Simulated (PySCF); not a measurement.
**Excited-state calculation of O₂ (charge −1)**

System: O₂ (superoxide), charge −1, multiplicity 2, SMILES [O][O-].
Method: EOM-CCSD/6-31G*, UHF (PySCF 2.14.0).

The geometry comes from this level: GFN2-xTB.

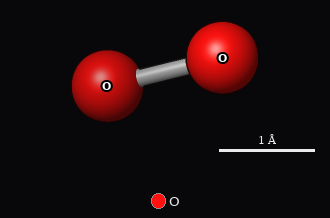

The input geometry (ball-and-stick view, seen at a tilt).

Input file (run.py)
```python
# superoxide
import numpy
from pyscf import gto, cc

molecule = gto.M(
    atom='O 0.000000 0.000000 0.000000; O 0.000000 0.000000 1.341480',
    spin=1,
    verbose=3,
    max_memory=1860,
    basis='6-31g*',
    charge=-1,
)

mf = molecule.UHF()
mf.conv_tol = 1e-10
mf.kernel()
if not mf.converged:
    mf = mf.newton().run(mf.mo_coeff, mf.mo_occ)

mycc = cc.CCSD(mf, frozen=2)
mycc.kernel()
e_final = mycc.e_tot
print(f'total energy: {e_final:.8f} hartree')

e, vec = mycc.eomee_ccsd(nroots=3)
roots = numpy.atleast_1d(e) * 27.211386
print('EOM-EE-CCSD roots (eV)')
for i, w in enumerate(roots, 1):
    print('%3d %10.4f' % (i, w))
```

Run as:
```bash
OMP_NUM_THREADS=1 python run.py
```

Output
```
WARN: HOMO -0.258591348268225 >= LUMO -0.258591348268225

converged SCF energy = -149.558969488506  <S^2> = 0.76581049  2S+1 = 2.0157485
E(UCCSD) = -149.913713714706  E_corr = -0.3547442262002036
total energy: -149.91371371 hartree
EOM-EE-CCSD roots (eV)
  1     0.0136
  2     5.6270
  3     6.4567
```

Summary

| quantity | value |
| --- | --- |
| outcome | converged |
| total energy | −149.913714 hartree |
| SCF energy | −149.558969 hartree |
| correlation energy | −0.354744 hartree |
| basis functions | 28 |
| T1 diagnostic | 0.011 |
| ⟨S²⟩ | 0.766 |
| hardware | 1 thread of Intel Xeon (Sapphire Rapids), 16 GiB of memory available, shared host |
| wall time | 1.7 s |
| peak memory | 0.14 GiB |

Remarks

The record of the run, not the program, notes: dipole of an ion depends on the origin.
